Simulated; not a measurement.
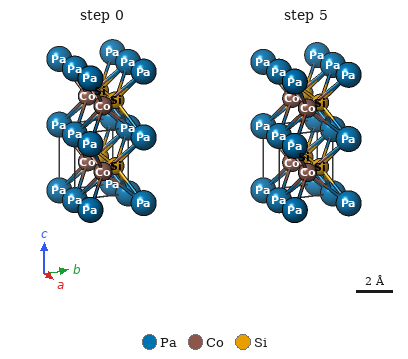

The structure of solid PaCoSi (built on the BaPtSb type) (coarse preliminary run) before (left) and after (right) a relaxation, at one scale.

Style: ball-and-stick. Shown: the cell of the calculation, repeated 2 × 1 × 2 with one cell outlined, slightly off an axis.

Case: volume 18.283 Å^3/atom.

Level of theory: DFT PBEsol, scalar-relativistic, plane waves, PAW.

Input file:
```yaml
crystal:
  lattice:
    - [4.0985289459, -1.0e-10, 0.0]
    - [-2.0492644729, 3.5494301854, 0.0]
    - [0.0, 0.0, 3.7704257462]
  atoms:
    - { symbol: Pa, position: [0.0, 0.0, 0.0], spin: 0.05 }
    - { symbol: Co, position: [0.6666666667, 0.3333333333, 0.5], spin: 0.05 }
    - { symbol: Si, position: [0.3333333333, 0.6666666667, 0.5] }
basis:
  ecutwfc: 420
  ecutrho_ratio: 4
kpoints:
  mp_grid: { grid: [6, 6, 4] }
hamiltonian:
  xc: pbesol
scf:
  occupations: { method: gaussian, width: 0.05 }
output:
  forces: true
  stress: true
  eigenvalues: true
  populations: true
magnetization:
  spin_polarized: true
relax:
  f_tol: 0.04
  max_steps: 40
  cell: { stress_tol: 0.4, fix: [volume] }
```

Command:
```bash
dft run input.yaml --threads 4 --pin off --max-ram 4096MiB --backend cpu --events-out ev --progress --plain --runs-dir out
```

Question: Summarise the run.

Answer: Over 3 accepted moves (5 points after the start) the energy falls by 6.8 meV per cell of the calculation. All forces vanish by symmetry, so only the cell relaxes. The pressure goes from −11.38 to −12.19 GPa. The line search rejected the trial step at point 3 of the run. At 1 point the geometry stayed and the basis and grid were re-selected for the new cell (energy shift of 0.1 meV per cell of the calculation at most each time). No atom moves by more than 0.005 Å relative to the cell. The drawn cell changes at constant volume: a = b 4.099 → 4.146 Å (+1.1 %), c 3.770 → 3.685 Å (−2.3 %). Near-neighbour distances that change, for instance: Co2–Si3 2.366 → 2.393 Å, Pa1–Si3 3.025 → 3.021 Å, Pa1–Co2 3.025 → 3.021 Å. The space group stays P-6m2 (No. 187). The program noted that the starting moments weren't kept. Cost: 16 s on 4 threads of Arm Neoverse V2, with other jobs on the host, peak memory 0.44 GiB.

Limits of the set-up: the k-point mesh is coarse for a cell with partly filled bands.
